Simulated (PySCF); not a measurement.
**Run report: WOF3, single-point calculation**

- system: WOF3 (W(O)(F)3), multiplicity 2
- method: UKS r2SCAN, W def2-SVP with ECP60, O def2-SVP, F def2-SVP; non-relativistic Hamiltonian with a scalar-relativistic core potential; density fitting (PySCF 2.14.0)

It belongs to a series of runs on one base structure; here: grid = [30, 86].

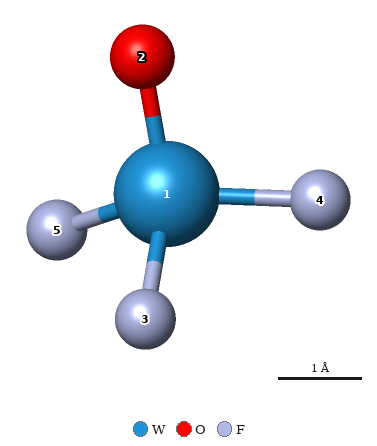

The input geometry (ball-and-stick view, seen at a tilt; atoms are numbered from 1 in the order of the input). Sticks mark near contacts.

Key numbers:

- outcome: converged
- total energy: −441.620783 hartree
- ⟨S²⟩: 0.753
- largest force (length of the vector): 0.328 eV/Å
- dipole moment: 0.69 D
- hardware: 2 threads of Arm Neoverse V1, 24 GiB of memory available, shared host
- wall time: 3.7 s (CPU time 7.5 s)
- peak memory: 1.8 GiB

Remarks:

Settings noted for this run: grid = [30, 86]. These settings are looser than, or depart from, a standard set-up, so the numbers are not reference values for this system.

Input file:
```python
mol = gto.M(atom='''
W     -0.04624     0.09472    -0.05111
O      1.05239     1.17007     0.67828
F     -1.25259    -1.15750     0.67366
F      1.08815    -1.16887    -0.79593
F     -1.35187     1.25240    -0.67973''',
    basis={'W': 'def2-SVP', 'O': 'def2-SVP', 'F': 'def2-SVP'},
    ecp={'W': 'def2-SVP'},
    charge=0, spin=1)
mf = dft.UKS(mol, xc='R2SCAN')
mf.grids.atom_grid = (30, 86)  # f atoms: at least (60, 302), unpruned
mf = mf.density_fit()  # W def2-universal-JKFIT, O def2-universal-JKFIT, F def2-universal-JKFIT
mf.conv_tol = 1e-08; mf.max_cycle = 55
mf.kernel(dm0)
```

The script is an equivalent of the set-up of the self-consistent field. The run itself was carried out by a driver, which started from the orbitals of the step before it where there was one and computed the further properties.

Command:
```bash
OMP_NUM_THREADS=2 python <driver script>
```

What the program printed:
```
init E= -457.403531602537
  HOMO = -0.138168843528  LUMO = -0.129474379901  gap/eV = 0.23659
cycle= 1 E= -436.460191142446  delta_E= 20.9  |g|= 3.74  |ddm|=  3.6
  HOMO = -0.0089214110725  LUMO = -0.00646858499473  gap/eV = 0.06674
cycle= 2 E= -431.845232301135  delta_E= 4.61  |g|= 4.36  |ddm|= 6.04
  HOMO = -0.266928823655  LUMO = -0.251094847729  gap/eV = 0.43086
cycle= 3 E= -441.048807164542  delta_E= -9.2  |g|= 1.17  |ddm|= 4.76
  HOMO = -0.222286331176  LUMO = -0.20947329349  gap/eV = 0.34866
cycle= 4 E= -436.191185265938  delta_E= 4.86  |g|= 2.94  |ddm|= 2.77
  HOMO = -0.167779801194  LUMO = -0.109668317489  gap/eV = 1.58129
cycle= 5 E= -441.576379711469  delta_E= -5.39  |g|= 0.288  |ddm|= 2.54
  HOMO = -0.252830434832  LUMO = -0.178505346633  gap/eV = 2.02249
cycle= 6 E= -441.611481148844  delta_E= -0.0351  |g|= 0.143  |ddm|= 0.468
  HOMO = -0.225120640455  LUMO = -0.144417206057  gap/eV = 2.19605
cycle= 7 E= -441.619208281298  delta_E= -0.00773  |g|= 0.0654  |ddm|= 0.169
  HOMO = -0.223618190713  LUMO = -0.142402332113  gap/eV = 2.21000
cycle= 8 E= -441.620612798865  delta_E= -0.0014  |g|= 0.0209  |ddm|= 0.0536
  HOMO = -0.224873515434  LUMO = -0.143081531866  gap/eV = 2.22567
cycle= 9 E= -441.620747348123  delta_E= -0.000135  |g|= 0.00906  |ddm|= 0.0153
  HOMO = -0.225049104476  LUMO = -0.143165603435  gap/eV = 2.22816
cycle= 10 E= -441.620774414418  delta_E= -2.71e-05  |g|= 0.00444  |ddm|= 0.00431
  HOMO = -0.225106559974  LUMO = -0.143231581434  gap/eV = 2.22793
cycle= 11 E= -441.620781567767  delta_E= -7.15e-06  |g|= 0.00177  |ddm|= 0.00252
  HOMO = -0.225122710679  LUMO = -0.143273597127  gap/eV = 2.22723
cycle= 12 E= -441.620782452693  delta_E= -8.85e-07  |g|= 0.000973  |ddm|= 0.00122
  HOMO = -0.225110624033  LUMO = -0.143284470457  gap/eV = 2.22660
cycle= 13 E= -441.620782816064  delta_E= -3.63e-07  |g|= 0.000184  |ddm|= 0.000617
  HOMO = -0.225111124011  LUMO = -0.143290920074  gap/eV = 2.22644
cycle= 14 E= -441.620782829747  delta_E= -1.37e-08  |g|= 4.66e-05  |ddm|= 0.000157
  HOMO = -0.225111484244  LUMO = -0.14329284472  gap/eV = 2.22640
cycle= 15 E= -441.620782830577  delta_E= -8.3e-10  |g|= 8.89e-06  |ddm|= 4.64e-05
  HOMO = -0.22511235626  LUMO = -0.143293626272  gap/eV = 2.22640
```

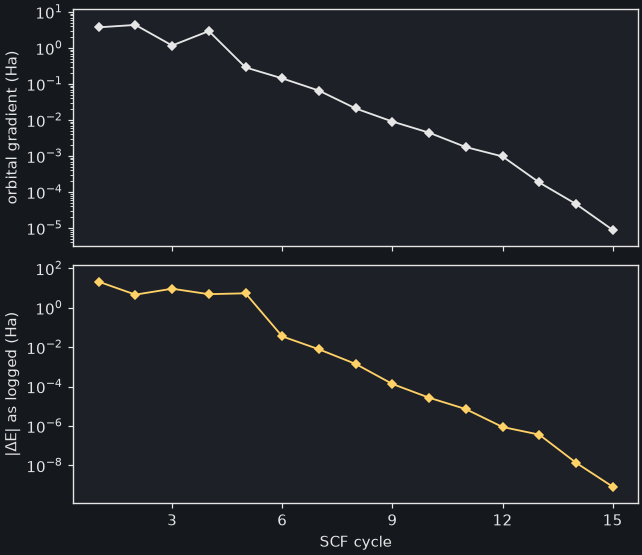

Convergence of the self-consistent field: orbital gradient and size of the energy change against the SCF cycle. The residual comes down, with one marked jump up, by a factor of about 2.5, at step 4.

```
Extra cycle  E= -441.620782830136  delta_E= 4.42e-10  |g|= 3.45e-05  |ddm|= 3e-05
converged SCF energy = -441.620782830136  <S^2> = 0.75261614  2S+1 = 2.0026144
```
